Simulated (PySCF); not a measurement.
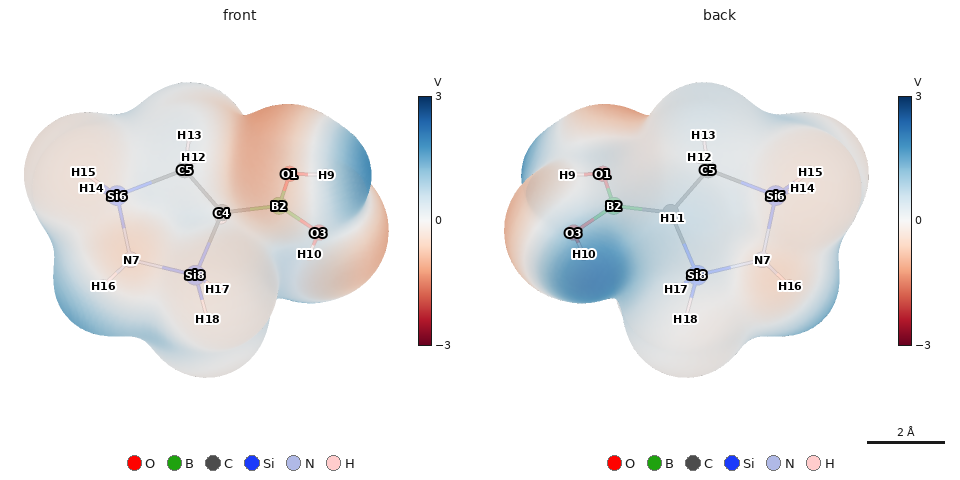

C$_{2}$H$_{10}$BNO$_{2}$Si$_{2}$. The molecular electrostatic potential painted on the density surface at 0.001 e/bohr³, seen from the front and from behind; red is negative and blue positive.

Geometry: PBE0-D3(BJ)/def2-SVP.

Theory: PBE0/pcSseg-1, SCF density, gas phase, non-relativistic in PySCF 2.14.0.

```xyz
18

O     2.2724   -1.3987   -0.4831
B     1.8826   -0.1001   -0.5882
O     2.6513    0.7283   -1.3628
C     0.5542    0.3690    0.1093
C     0.0330   -0.5423    1.2445
Si   -1.8200   -0.2496    1.4714
N    -2.2144    0.2276   -0.1631
Si   -0.8331    0.5021   -1.1850
H     3.0681   -1.5652   -1.0008
H     2.3289    1.6332   -1.3896
H     0.6718    1.4061    0.4765
H     0.1794   -1.5980    0.9604
H     0.6082   -0.3955    2.1729
H    -2.1222    0.8217    2.4788
H    -2.5707   -1.4712    1.9046
H    -3.1681    0.3049   -0.4977
H    -0.6979   -0.5096   -2.2832
H    -0.8379    1.8472   -1.8496
```

Where is the surface potential most negative and most positive?

Answer. The most negative region (about −1.1 V) lies over O1, the most positive (about +2.1 V) over H10. O1 is a likely acceptor of a hydrogen bond.

Timing: the PBE0/pcSseg-1 NMR shielding run behind this (18 atoms in its input) took 77 s of wall time on one thread of Arm Neoverse N1, with a peak memory of 1.1 GiB. The host was shared, so the time is rough.
